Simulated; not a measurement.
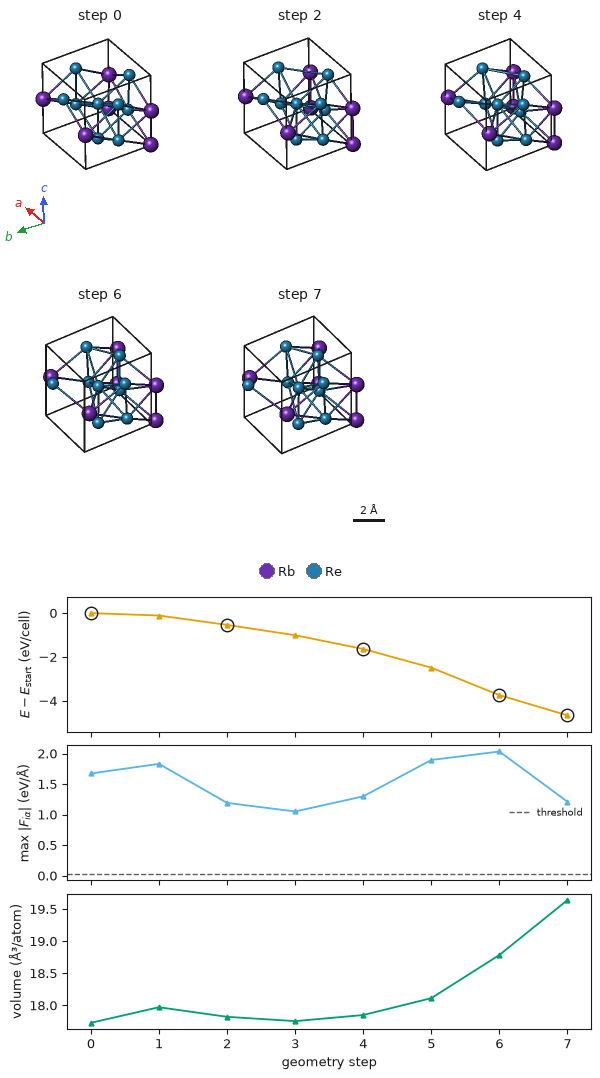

Frames of a relaxation of solid RbRe$_{3}$ (a generated structure, set up in P1) (coarse preliminary run), marked on the history of the run. Style: ball-and-stick. Shown: the cell of the calculation, from a free direction.

All numbers below come from DFT PBE, scalar-relativistic, plane waves, PAW.

The input:
```yaml
crystal:
  lattice:
    - [4.9932637101, -0.001134944, 0.0499356947]
    - [-0.001134944, 5.1736636746, 0.0256534504]
    - [0.0540948259, 0.0277901198, 5.491078846]
  atoms:
    - { symbol: Rb, position: [1.001229848, 0.0086600043, 0.0082693776] }
    - { symbol: Rb, position: [1.0006597288, -0.0067480395, 0.4861540186] }
    - { symbol: Re, position: [0.4970463254, 0.4917472922, 0.0102002777] }
    - { symbol: Re, position: [0.4934570997, 0.4849368566, 0.5048707462] }
    - { symbol: Re, position: [-0.0072227671, 0.5031180262, 0.2463233949] }
    - { symbol: Re, position: [-0.0001328881, 0.4947650856, 0.75252657] }
    - { symbol: Re, position: [0.5097847831, 0.0237898559, 0.2501581633] }
    - { symbol: Re, position: [0.5051778701, -0.0002690812, 0.7414974518] }
basis:
  ecutwfc: 420
kpoints:
  mp_grid: { grid: [4, 4, 4] }
hamiltonian:
  xc: pbe
scf:
  occupations: { method: gaussian, width: 0.2 }
  lower_state_search: "off"
output:
  forces: true
  stress: true
  eigenvalues: true
relax:
  adjacent_minimum: "off"
  f_tol: 0.025
  max_steps: 60
  cell: { stress_tol: 0.25 }
```

Command:
```bash
dft run input.yaml --threads 1 --pin off --max-ram 2048MiB --backend cpu --events-out ev --progress --plain --runs-dir out
```

What happens along the run?

The run was cut off at its time limit before the relaxation converged, so the last structure is only a point on the way. After 7 geometry steps the energy has fallen by 4.656 eV per cell of the calculation. The largest force component goes from 1.7 to 1.2 eV/Å. The pressure goes from 2.25 to 6.40 GPa. The largest move relative to the cell is that of Re8, 1.03 Å along [1 3 0]. Largest moves by element: Re 1.03 Å, Rb 0.59 Å. Cell: a 4.994 → 4.919 Å (−1.5 %), b 5.174 → 5.712 Å (+10.4 %), c 5.491 → 5.637 Å (+2.6 %), α 89.4° → 90.1°, β 88.9° → 90.0°, γ 90.0° → 97.2°. Volume +10.8 %. Near-neighbour distances that change, for instance: Re6–Re8 3.559 → 2.306 Å, Rb1–Re3 3.548 → 4.777 Å, Rb2–Re4 3.591 → 4.818 Å, Re5–Re7 3.458 → 2.289 Å. New near contacts form: Re5–Re7 (3.46 → 2.29 Å), Re6–Re8 (3.56 → 2.31 Å). Near contacts open: Re3–Re8 (3.00 → 3.97 Å), Re4–Re8 (2.98 → 3.99 Å). The space group stays P1 (No. 1). From step 0 to 2: Re5 moves most (0.28 Å), volume +0.5 %, energy −0.537 eV per cell of the calculation. From step 2 to 4: Re7 moves most (0.36 Å), volume +0.2 %, energy −1.097 eV per cell of the calculation. From step 4 to 6: Re8 moves most (0.39 Å), volume +5.2 %, energy −2.100 eV per cell of the calculation. From step 6 to 7: Re4 moves most (0.15 Å), volume +4.6 %, energy −0.922 eV per cell of the calculation.

```csv
step,"E − E(0), meV/atom","largest force component, eV/Å","pressure, GPa","volume, Å³/atom"
0,0.00,1.6742,2.25,17.730
1,-13.78,1.8319,-0.76,17.972
2,-67.07,1.1929,-0.04,17.823
3,-125.82,1.0523,3.57,17.756
4,-204.17,1.2996,8.68,17.851
5,-310.42,1.8953,12.87,18.113
6,-466.72,2.0344,7.89,18.785
7,-581.97,1.2126,6.40,19.640
```

Cost: the PBE cell relaxation behind this (8 atoms in its input) was stopped at its time limit after 8.6 min of wall time on one thread of Arm Neoverse N1, with a peak memory of 0.52 GiB. The host was shared, and the program was a development build.
